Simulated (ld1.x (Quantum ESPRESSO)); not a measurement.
## Pseudopotential generation, with input and output: Re

System: rhenium (Re, Z = 75), core [Kr] 4d10, reference valence 4f14 5s2 5p6 5d5 6s2 6p0, valence charge 29.
Method: TM potential, PBE, scalar-relativistic, made with ld1.x (Quantum ESPRESSO) 7.5.

### Input file
```
 &input
   title='Re', zed=75., rel=1, dft='PBE', iswitch=3,
   config='[Xe] 4f14 5d5 6s2 6p0',
   nld=4, rlderiv=1.95, eminld=-8.0, emaxld=5.0, deld=0.04
 /
 &inputp
   pseudotype=2, tm=.true., lloc=0,
   nlcc=.true., rcore=0.35,
   file_pseudopw='Re.UPF', file_wfcaegen='ae.wfc', file_wfcncgen='nc.wfc', file_beta='beta', file_chi='chi'
 /
4
5P  2  1   6.00   0.00  1.80  1.80  0.0
5D  3  2   5.00   0.00  1.70  1.70  0.0
4F  4  3  14.00   0.00  0.50  0.50  0.0
5S  1  0   2.00   0.00  1.20  1.20  0.0
 &test
   configts(1)='4f14 5s2 5p6 5d5 6s2 6p0'
 /
```

Command:
```bash
ld1.x < Re.in > Re.out
```

### The program's output
```
     Program LD1 v.7.5
     --------------------------- All-electron run ----------------------------

     Re
     scalar relativistic calculation

     atomic number is 75.00
     dft =PBE   lsd =0 sic =0 latt =0  beta=0.20 tr2=1.0E-14
     Exchange-correlation= PBE
                           (   1   4   3   4   0   0   0)
     mesh =1275 r(mesh) = 100.23444 a.u. xmin = -7.00 dx = 0.01250
     1 Ry =  13.60569312 eV, c = 137.03599908

     n l     nl                  e(Ry)          e(Ha)          e(eV)
     1 0     1S 1( 2.00)     -5267.4769     -2633.7385    -71667.6744
     2 0     2S 1( 2.00)      -913.2682      -456.6341    -12425.6473
     2 1     2P 1( 6.00)      -796.8984      -398.4492    -10842.3545
     3 0     3S 1( 2.00)      -211.4388      -105.7194     -2876.7719
     3 1     3P 1( 6.00)      -177.1313       -88.5657     -2409.9947
     4 0     4S 1( 2.00)       -44.1250       -22.0625      -600.3514
     4 1     4P 1( 6.00)       -32.8744       -16.4372      -447.2790
     3 2     3D 1(10.00)      -138.2712       -69.1356     -1881.2760
     5 0     5S 1( 2.00)        -6.2658        -3.1329       -85.2509
     5 1     5P 1( 6.00)        -3.4552        -1.7276       -47.0102
     4 2     4D 1(10.00)       -18.7666        -9.3833      -255.3319
     4 3     4F 1(14.00)        -3.1096        -1.5548       -42.3086
     5 2     5D 1( 5.00)        -0.3944        -0.1972        -5.3666
     6 0     6S 1( 2.00)        -0.4368        -0.2184        -5.9431
     6 1     6P 1( 0.00)        -0.0969        -0.0485        -1.3188

     final scf error:  7.5E-15 reached in  28 iterations

     Etot =  -33384.463864 Ry,  -16692.231932 Ha, -454218.770407 eV

     Ekin =   36900.500848 Ry,   18450.250424 Ha,  502056.890626 eV
     Encl =  -82648.425118 Ry,  -41324.212559 Ha,-1124489.109253 eV
     Eh   =   13024.213036 Ry,    6512.106518 Ha,  177203.445741 eV
     Exc  =    -660.752631 Ry,    -330.376315 Ha,   -8989.997522 eV

     normalization and overlap integrals

     s(1S/1S) =  1.000000  <r> =   0.0180  <r2> =    0.0004  r(max) =   0.0112
     s(2S/2S) =  1.000000  <r> =   0.0762  <r2> =    0.0069  r(max) =   0.0644
     s(2P/2P) =  1.000000  <r> =   0.0683  <r2> =    0.0057  r(max) =   0.0527
     s(3S/3S) =  1.000000  <r> =   0.1974  <r2> =    0.0446  r(max) =   0.1818
     s(3P/3P) =  1.000000  <r> =   0.1979  <r2> =    0.0454  r(max) =   0.1795
     s(4S/4S) =  1.000000  <r> =   0.4405  <r2> =    0.2190  r(max) =   0.4148
     s(4P/4P) =  1.000000  <r> =   0.4686  <r2> =    0.2497  r(max) =   0.4306
     s(3D/3D) =  1.000000  <r> =   0.1792  <r2> =    0.0376  r(max) =   0.1470
     s(5S/5S) =  1.000000  <r> =   1.0356  <r2> =    1.2047  r(max) =   0.9347
     s(5P/5P) =  1.000000  <r> =   1.2080  <r2> =    1.6546  r(max) =   1.0592
     s(4D/4D) =  1.000000  <r> =   0.5000  <r2> =    0.2895  r(max) =   0.4415
     s(4F/4F) =  1.000000  <r> =   0.5805  <r2> =    0.4193  r(max) =   0.4148
     s(5D/5D) =  1.000000  <r> =   1.9322  <r2> =    4.5493  r(max) =   1.4120
     s(6S/6S) =  1.000000  <r> =   3.0715  <r2> =   10.8016  r(max) =   2.5728
     s(6P/6P) =  1.000000  <r> =   4.7579  <r2> =   26.7682  r(max) =   3.6510

     ------------------------ End of All-electron run ------------------------

     --------------------- Generating NC pseudopotential ---------------------

      Generating local pot.: lloc=0, matching radius rcloc =   1.2000

      Computing core charge for nlcc:

       r > 0.35 : true rho core
       r < 0.35 : rho core = a sin(br)/r    a= 135.13  b=   4.85

      Integrated core pseudo-charge :  24.00

      Wfc   5P  rcut= 1.791  Using Troullier-Martins method

      Wfc   5D  rcut= 1.703  Using Troullier-Martins method

      Wfc   4F  rcut= 0.500  Using Troullier-Martins method

     ------------------- End of pseudopotential generation -------------------

     --------------------------- All-electron run ----------------------------

     Re
     scalar relativistic calculation

     atomic number is 75.00
     dft =PBE   lsd =0 sic =0 latt =0  beta=0.20 tr2=1.0E-14
     Exchange-correlation= PBE
                           (   1   4   3   4   0   0   0)
     mesh =1275 r(mesh) = 100.23444 a.u. xmin = -7.00 dx = 0.01250
     1 Ry =  13.60569312 eV, c = 137.03599908

     n l     nl                  e(Ry)          e(Ha)          e(eV)
     1 0     1S 1( 2.00)     -5267.4769     -2633.7385    -71667.6744
     2 0     2S 1( 2.00)      -913.2682      -456.6341    -12425.6473
     2 1     2P 1( 6.00)      -796.8984      -398.4492    -10842.3545
     3 0     3S 1( 2.00)      -211.4388      -105.7194     -2876.7719
     3 1     3P 1( 6.00)      -177.1313       -88.5657     -2409.9947
     4 0     4S 1( 2.00)       -44.1250       -22.0625      -600.3514
     4 1     4P 1( 6.00)       -32.8744       -16.4372      -447.2790
     3 2     3D 1(10.00)      -138.2712       -69.1356     -1881.2760
     5 0     5S 1( 2.00)        -6.2658        -3.1329       -85.2509
     5 1     5P 1( 6.00)        -3.4552        -1.7276       -47.0102
     4 2     4D 1(10.00)       -18.7666        -9.3833      -255.3319
     4 3     4F 1(14.00)        -3.1096        -1.5548       -42.3086
     5 2     5D 1( 5.00)        -0.3944        -0.1972        -5.3666
     6 0     6S 1( 2.00)        -0.4368        -0.2184        -5.9431
     6 1     6P 1( 0.00)        -0.0969        -0.0485        -1.3188

     final scf error:  7.5E-15 reached in  28 iterations

     Etot =  -33384.463864 Ry,  -16692.231932 Ha, -454218.770407 eV

     Ekin =   36900.500848 Ry,   18450.250424 Ha,  502056.890626 eV
     Encl =  -82648.425118 Ry,  -41324.212559 Ha,-1124489.109253 eV
     Eh   =   13024.213036 Ry,    6512.106518 Ha,  177203.445741 eV
     Exc  =    -660.752631 Ry,    -330.376315 Ha,   -8989.997522 eV

     normalization and overlap integrals

     s(1S/1S) =  1.000000  <r> =   0.0180  <r2> =    0.0004  r(max) =   0.0112
     s(2S/2S) =  1.000000  <r> =   0.0762  <r2> =    0.0069  r(max) =   0.0644
     s(2P/2P) =  1.000000  <r> =   0.0683  <r2> =    0.0057  r(max) =   0.0527
     s(3S/3S) =  1.000000  <r> =   0.1974  <r2> =    0.0446  r(max) =   0.1818
     s(3P/3P) =  1.000000  <r> =   0.1979  <r2> =    0.0454  r(max) =   0.1795
     s(4S/4S) =  1.000000  <r> =   0.4405  <r2> =    0.2190  r(max) =   0.4148
     s(4P/4P) =  1.000000  <r> =   0.4686  <r2> =    0.2497  r(max) =   0.4306
     s(3D/3D) =  1.000000  <r> =   0.1792  <r2> =    0.0376  r(max) =   0.1470
     s(5S/5S) =  1.000000  <r> =   1.0356  <r2> =    1.2047  r(max) =   0.9347
     s(5P/5P) =  1.000000  <r> =   1.2080  <r2> =    1.6546  r(max) =   1.0592
     s(4D/4D) =  1.000000  <r> =   0.5000  <r2> =    0.2895  r(max) =   0.4415
     s(4F/4F) =  1.000000  <r> =   0.5805  <r2> =    0.4193  r(max) =   0.4148
     s(5D/5D) =  1.000000  <r> =   1.9322  <r2> =    4.5493  r(max) =   1.4120
     s(6S/6S) =  1.000000  <r> =   3.0715  <r2> =   10.8016  r(max) =   2.5728
     s(6P/6P) =  1.000000  <r> =   4.7579  <r2> =   26.7682  r(max) =   3.6510

     ------------------------ End of All-electron run ------------------------

     Computing logarithmic derivative in   1.94212

       Warning: n=4, l=3 expected 0 nodes, found 1
       Setting wfc to zero for this iteration
       (This warning will only be printed once per wavefunction)

 %%%%%%%%%%%%%%%%%%%%%%%%%%%%%%%%%%%%%%%%%%%%%%%%%%%%%%%%%%%%%%%%%%%%%%%%%%%%%%
     Error in routine run_pseudo (1):
     Errors in PS-KS equation
 %%%%%%%%%%%%%%%%%%%%%%%%%%%%%%%%%%%%%%%%%%%%%%%%%%%%%%%%%%%%%%%%%%%%%%%%%%%%%%

     stopping ...
```

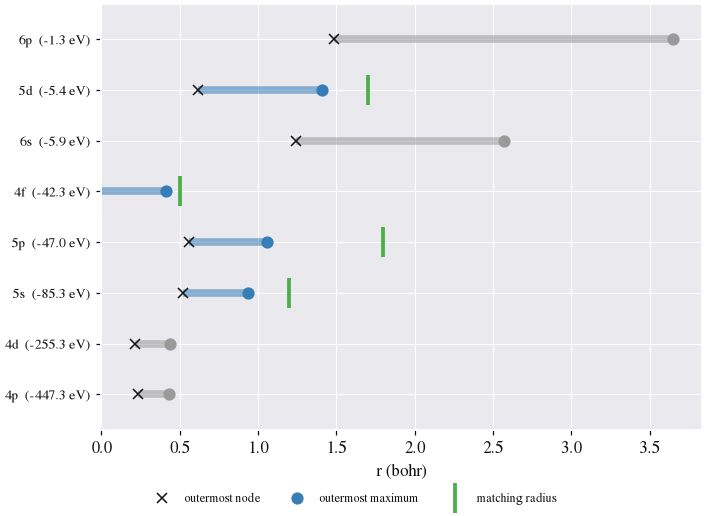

*Outer shells of the all-electron reference atom: each bar runs from the outermost node (or the nucleus) to the outermost maximum of u(r); the tick is the radius chosen for the pseudo-wave. Shells without a tick have no pseudo-wave of their own. Levels, nodes and maxima are from ld1.x, scalar-relativistic.*

- Radii against the shells: 5s: 1.20 bohr, outside the maximum; 5p: 1.80 bohr, outside the maximum; 4f: 0.50 bohr, outside the maximum; 5d: 1.70 bohr, outside the maximum.

### What the run reported

```tsv
quantity	value
outcome	ended with an error
hardware	1 CPU thread, shared host
wall time	1 s
```

### Diagnosis

The generator stopped with the message “run_pseudo: Errors in PS-KS equation”. In words: the pseudo-atom solver did not find the valence states with the expected number of nodes, which is the usual sign of a ghost state.
